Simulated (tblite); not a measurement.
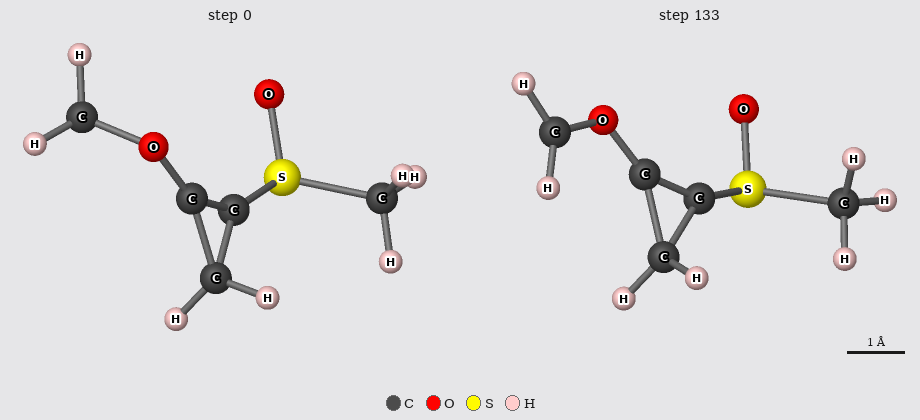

The structure of C₅H₇O₂S (multiplicity 2) before (left) and after (right) a relaxation, at one scale.

A ball-and-stick model, seen at a tilt.

These are results of GFN2-xTB geometry optimisation, gas phase in tblite, not measurements. 

Question: Describe what moved and what it gained.

Answer: The atom that moves furthest after the best rigid fit is an H atom (1.27 Å). Largest moves by element: H 1.27 Å, O 0.99 Å, C 0.71 Å, S 0.42 Å. Some distances before and after: C–O 1.377 → 1.298 Å, C–O 1.402 → 1.337 Å, C–S 1.799 → 1.860 Å, C–H 1.125 → 1.084 Å. Bond angles that change, for instance: C–S–C 109.0° → 94.2°, H–C–H 113.2° → 123.9°, C–C–H 110.7° → 118.5°. Among other motions, torsion angles change about C–O by about 105°. The energy falls by 153.2 kJ/mol in 133 geometry steps.

Run time: the GFN2-xTB geometry optimisation behind this (15 atoms in its input) took 0.63 s of wall time on one thread of AMD EPYC 9R45, with a peak memory of 0.18 GiB. The host was shared, so the time is rough.
